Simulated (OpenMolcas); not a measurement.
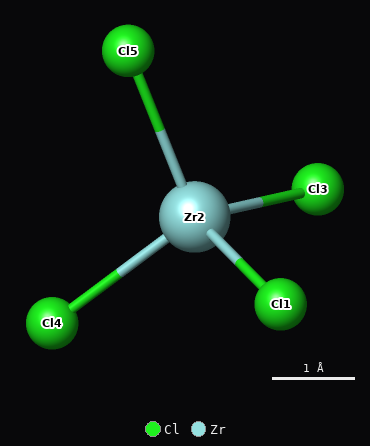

The input geometry (ball-and-stick view, seen at a tilt; atoms are numbered from 1 in the order of the input). Sticks mark near contacts. Bond lengths as drawn: Cl–Zr 2.32 Å.

# Excited-state calculation, with input and output: ZrCl4 (part 1 of 3)

- system: ZrCl4
- method: MC-PDFT (ftBLYP)/ANO-R1, sfX2C (OpenMolcas 26.06)

The geometry comes from this level: PBE0-D4/def2-TZVP.

### Input file
```
&GATEWAY
 Coord
 struct.xyz
 Basis
 ANO-R1
 Group
 NoSym
 RICD

&SEWARD

&RASSCF
 FileOrb
 $CurrDir/step2.RasOrb
 Spin
 1
 Nactel
 6 0 0
 Inactive
 51
 Ras2
 8
 CIRoot
 2 2 1
 OrbListing
 NoCore
 OrbAppear
 Compact
 CMSI

&MCPDFT
 KSDFT
 FT:BLYP
 MSPDFT
```

### File struct.xyz
```
5

Cl    -0.109970    -0.230800     2.301810
Zr     0.000020     0.000000    -0.000020
Cl     1.545400    -1.499220    -0.853260
Cl    -2.081750    -0.430080    -0.919260
Cl     0.646280     2.160110    -0.529270
```

Hardware: 1 thread of AMD EPYC (Zen 3), 128 GiB of memory available, shared host.

Launched with:
```bash
export MOLCAS_MEM=1860
pymolcas step6.inp > step6.log
```

### The program's output
```
--- Start Module: gateway ---

                                              &GATEWAY

                       available to each process: 1.9 GB of memory, 1 thread

++    Symmetry information:
      ---------------------

                    Character Table for C1

                             E
                    a        1  x, y, xy, Rz, z, xz, Ry, yz, Rx, I
--

++    Basis set information:
      ----------------------

      Basis set label: CL.ANO-R...4S3P1D.

      Electronic valence basis set:
      ------------------
      Associated Effective Charge  17.000000 au
      Associated Actual Charge     17.000000 au
      Nuclear Model: Finite nucleus - Gaussian distribution
        Gaussian exponent, Xi/bohr**(-2):  3.84638E+08

      Shell  nPrim  nBasis  Cartesian Spherical Contaminant
         s      17       4        X
         p      11       3        X
         d       7       1                 X

      Basis set label: ZR.ANO-R...6S4P3D1F.

      Electronic valence basis set:
      ------------------
      Associated Effective Charge  40.000000 au
      Associated Actual Charge     40.000000 au
      Nuclear Model: Finite nucleus - Gaussian distribution
        Gaussian exponent, Xi/bohr**(-2):  2.25444E+08

      Shell  nPrim  nBasis  Cartesian Spherical Contaminant
         s      23       6        X
         p      15       4        X
         d      12       3                 X
         f       6       1                 X

      Basis set label: CL.ANO-R...4S3P1D.

      Electronic valence basis set:
      ------------------
      Associated Effective Charge  17.000000 au
      Associated Actual Charge     17.000000 au
      Nuclear Model: Finite nucleus - Gaussian distribution
        Gaussian exponent, Xi/bohr**(-2):  3.84638E+08

      Shell  nPrim  nBasis  Cartesian Spherical Contaminant
         s      17       4        X
         p      11       3        X
         d       7       1                 X
--

++    Molecular structure info:
      -------------------------

                    ************************************************
                    **** Cartesian Coordinates / bohr, angstrom ****
                    ************************************************

     Center  Label                x              y              z                     x              y              z
        1      CL1             -0.207813      -0.436149       4.349790             -0.109970      -0.230800       2.301810
        2      ZR2              0.000038       0.000000      -0.000038              0.000020       0.000000      -0.000020
        3      CL3              2.920383      -2.833115      -1.612428              1.545400      -1.499220      -0.853260
        4      CL4             -3.933937      -0.812733      -1.737150             -2.081750      -0.430080      -0.919260
        5      CL5              1.221292       4.082016      -1.000175              0.646280       2.160110      -0.529270

                    ***************************************
                    *    InterNuclear Distances / bohr    *
                    ***************************************

               1 CL1           2 ZR2           3 CL3           4 CL4           5 CL5
    1 CL1      0.000000
    2 ZR2      4.376578        0.000000
    3 CL3      7.146965        4.376615        0.000000
    4 CL4      7.146794        4.376557        7.146972        0.000000
    5 CL5      7.146908        4.376596        7.147084        7.146894        0.000000

                    *******************************************
                    *    InterNuclear Distances / angstrom    *
                    *******************************************

               1 CL1           2 ZR2           3 CL3           4 CL4           5 CL5
    1 CL1      0.000000
    2 ZR2      2.315985        0.000000
    3 CL3      3.782011        2.316005        0.000000
    4 CL4      3.781920        2.315974        3.782014        0.000000
    5 CL5      3.781981        2.315995        3.782074        3.781974        0.000000
--

            Nuclear Potential Energy            864.11036261 au

--- Stop Module: gateway /rc=_RC_ALL_IS_WELL_ ---
--- Module gateway spent 5 seconds ---

--- Start Module: seward ---

                                              &SEWARD

                       available to each process: 1.9 GB of memory, 1 thread

               SEWARD will generate:
                  Multipole Moment integrals up to order  2
                  Kinetic Energy integrals
                  Nuclear Attraction integrals (finite nuclei - Gaussian type)
                  One-Electron Hamiltonian integrals
                  Velocity integrals
                  Relativistic X2C integrals
                  Orbital angular momentum around (  0.0000   0.0000  -0.0000 )
                  Velocity quadrupole around (  0.0000   0.0000  -0.0000 )
                  Atomic mean-field integrals
                  RI decomposed two-electron repulsion integrals stored Cholesky style
                   - acCD auxiliary basis
                   - CD Threshold:   1.00E-04

                   Integrals are discarded if absolute value <: 1.00E-14
                   Integral cutoff threshold is set to       <: 1.00E-16

            Nuclear Potential Energy            864.11036261 au

      Basis set specifications :
      Symmetry species         a
      Basis functions          112

--- Stop Module: seward /rc=_RC_ALL_IS_WELL_ ---
--- Module seward spent 7 seconds ---

--- Start Module: rasscf ---

                                              &RASSCF

                       available to each process: 1.9 GB of memory, 1 thread

      Header of the ONEINT file:
      --------------------------

      OrdInt status: non-squared

      Cartesian coordinates in angstrom:
      -----------------------------------------------------
      No.  Label        X            Y            Z
      -----------------------------------------------------
       1   CL1       -0.10997000  -0.23080000   2.30181000
       2   ZR2        0.00002000   0.00000000  -0.00002000
       3   CL3        1.54540000  -1.49922000  -0.85326000
       4   CL4       -2.08175000  -0.43008000  -0.91926000
       5   CL5        0.64628000   2.16011000  -0.52927000
      -----------------------------------------------------
      Nuclear repulsion energy =  864.11036261

++    Wave function specifications:
      -----------------------------

      Number of closed shell electrons         102
      Number of electrons in active shells       6
      Max number of holes in RAS1 space          0
      Max nr of electrons in RAS3 space          0
      Number of inactive orbitals               51
      Number of active orbitals                  8
      Number of secondary orbitals              53
      Spin quantum number                      0.0
      State symmetry                             1
--

++    Orbital specifications:
      -----------------------

      Symmetry species                           1
                                                 a
      Frozen orbitals                            0
      Inactive orbitals                         51
      Active orbitals                            8
      RAS1 orbitals                              0
      RAS2 orbitals                              8
      RAS3 orbitals                              0
      Secondary orbitals                        53
      Deleted orbitals                           0
      Number of basis functions                112
--

++    CI expansion specifications:
      ----------------------------

      Number of CSFs                          1176
      Number of spin combinations             1596
      Number of determinants                  3136
      Number of root(s) required                 2
      Root chosen for geometry opt.              2
      CI roots used                              1     2
      weights                                0.500 0.500
      highest root included in the CI            2
      max. size of the explicit Hamiltonian    200
--

++    Optimization specifications:
      ----------------------------

      RASSCF algorithm: LK RI/DF
      Maximum number of macro iterations       200
      Maximum number of SX iterations          100
      Threshold for RASSCF energy            1.000E-08
      Threshold for max MO rotation          1.000E-01
      Threshold for max BLB element          1.000E-04
      Level shift parameter                  5.000E-01
      Make Quasi-Newton update
--

      The MO-coefficients are taken from the file:
      step2.RasOrb
      Title: RASSCF average (pseudo-natural) orbitals

      Total molecular charge    0.00

      ************************************************************************************************************************
      *                                            Wave function control section                                             *
      ************************************************************************************************************************

                                         RASSCF iterations: Energy and convergence statistics
                                         ----------------------------------------------------

          iter iter root      energy       change     param      element    value   shift minimum  type update hh:mm:ss
 Nr of preliminary CI iterations:   4
      Total energies have been shifted. Add                -5000.00 au
        1   1    5    0  -440.31363306    0.00E+00   8.67E-05   19  55 1 -7.42E-05   0.24   0.00    SX    NO    0:00:01
        2   1    4    0  -440.31363308   -1.78E-08* -3.36E-05   55  65 1  8.09E-06   0.24   0.00    SX    NO    0:00:00
        3   1    4    0  -440.31363308   -2.86E-09  -2.19E-05   55  65 1  6.86E-06   0.24   0.00    SX    NO    0:00:00
        4   5    5    0  -440.31363345   -3.68E-07*  5.96E-05   19  55 1  6.26E-05   0.24   0.00    SX    NO    0:00:00
        5   1    5    0  -440.31363346   -7.95E-09   6.12E-05   39  68 1 -1.59E-05   0.24   1.27    QN   YES    0:00:00
      Convergence after  5 iterations
        6   3    5    0  -440.31363346   -3.77E-09   6.12E-05   19  55 1 -1.81E-05   0.24   1.27    QN   YES    0:00:00

     CMS INTERMEDIATE-STATE OPTIMIZATION

    CMS INTERMEDIATE-STATE OPTIMIZATION
     START MATRIX          XMS INTERMEDIATE STATES
     OPT ALGO                               JACOBI
     Q_a-a THRESHOLD                      1.00E-08
     MAX CYCLES                                100
     MIN CYCLES                                  5
 =======================================================================
       Cycle   Rot. Angle (deg.)         Q_a-a             Q_a-a Diff.
 -----------------------------------------------------------------------
         1          -0.0              16.08271078          1.4531E-011
         2          -0.0              16.08271078          0.0000E+000
         3          -0.0              16.08271078          0.0000E+000
         4          -0.0              16.08271078          0.0000E+000
         5          -0.0              16.08271078          0.0000E+000
    CONVERGENCE REACHED
 =======================================================================

 =======================================================================

           Do_Rotate.txt is found in scratch directory.
           Following properties are for CMS intermediate states.

 =======================================================================

      ************************************************************************************************************************
                                                      Wave function printout:
                       occupation of active orbitals, and spin coupling of open shells (u,d: Spin up or down)
      ************************************************************************************************************************

      Note: transformation to natural orbitals
      has been made, which may change the order of the CSFs.

      printout of CI-coefficients larger than  0.05 for root  1
      energy=   -5440.428109
      conf/sym  11111111     Coeff  Weight
             1  22200000   0.97464 0.94993
             2  22ud0000   0.07575 0.00574
           295  2uu00d0d  -0.05235 0.00274

      printout of CI-coefficients larger than  0.05 for root  2
      energy=   -5440.199158
      conf/sym  11111111     Coeff  Weight
             4  u22d0000  -0.97564 0.95188
             7  u2d20000   0.10528 0.01108

      Natural orbitals and occupation numbers for root  1
      sym 1:   1.975690   1.973007   1.966008   0.003905   0.021333   0.023186   0.017036   0.019835

      Natural orbitals and occupation numbers for root  2
      sym 1:   0.995457   1.975657   1.967143   1.000009   0.014292   0.015890   0.013262   0.018289

      ************************************************************************************************************************
      *                                                    Final results                                                     *
      ************************************************************************************************************************

++    Final optimization conditions:
      ------------------------------

      Average CI energy                           -5440.31363346
      RASSCF energy for state  2                  -5440.19915774
      Super-CI energy                                -0.00000000
      RASSCF energy change                            0.00000000
      Max change in MO coefficients               6.061E-05
      Max non-diagonal density matrix element     6.120E-05
      Maximum BLB matrix element                 -1.813E-05
      (orbital pair  19,  55 in symmetry   1)
      Norm of electronic gradient            1.919E-01
--

      Final state energy(ies):
      ------------------------

::    RASSCF root number  1 Total energy:  -5440.42810918
::    RASSCF root number  2 Total energy:  -5440.19915774

++    Molecular orbitals:
      -------------------

      Pseudonatural active orbitals and approximate occupation numbers

      MOLECULAR ORBITALS FOR SYMMETRY SPECIES 1: a
```

The OpenMolcas run behind this (5 atoms in its input) took 24 s on one thread of AMD EPYC 7R43 (Zen 3). The machine was shared with other jobs, which can slow a run.
